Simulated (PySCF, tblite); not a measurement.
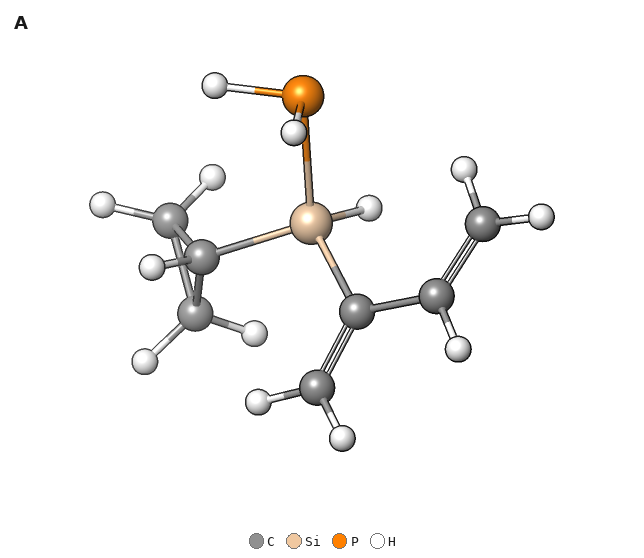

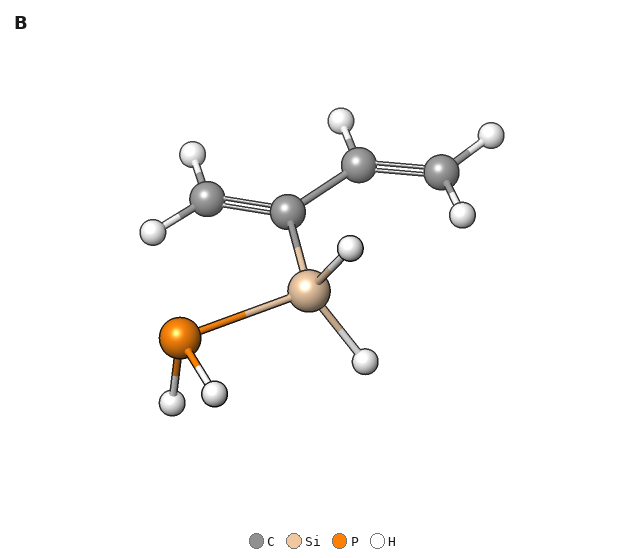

Two related species, optimised with GFN2-xTB; properties computed with PySCF 2.14.0. Both: charge 0, singlet.

What are A and B?

Answer. A is C7H13PSi (C=CC(=C)[Si@H](P)C1CC1), B is C4H9PSi (C=CC(=C)[SiH2]P).

Compare them. With PBE0/pcSseg-1: dipole moment (D), HOMO–LUMO gap (eV), HOMO energy (Kohn–Sham orbital) (eV), shielding of Si (ppm), Hirshfeld charge of Si (e), IAO charge of Si (e). With GFN2-xTB: mean Si–C length (Å), mean Si–H length (Å), mean Si–P length (Å).

```csv
quantity,A,B
dipole moment (D),1.91,0.97
HOMO–LUMO gap (eV),5.87,5.98
HOMO energy (Kohn–Sham orbital) (eV),−6.89,−7.07
shielding of Si (ppm),365.9,405.7
Hirshfeld charge of Si (e),0.31,0.28
IAO charge of Si (e),0.72,0.56
mean Si–C length (Å),1.894,1.895
mean Si–H length (Å),1.475,1.471
mean Si–P length (Å),2.256,2.243
```

Each is one conformer, and GFN2-xTB frequency runs at these geometries show minima.

The geometry is semi-empirical. Around P, Si such bond lengths and angles can be off by a tenth of an ångström or more and by several degrees, and values that hang on the shape move with them.

Wall-clock times with 15 to 22 atoms in the input: PBE0/pcSseg-1 NMR shielding in PySCF (2 runs), 45 s to 1.9 min each. They ran on one thread of Arm Neoverse N1. The hosts were shared with other jobs, which can slow a run.
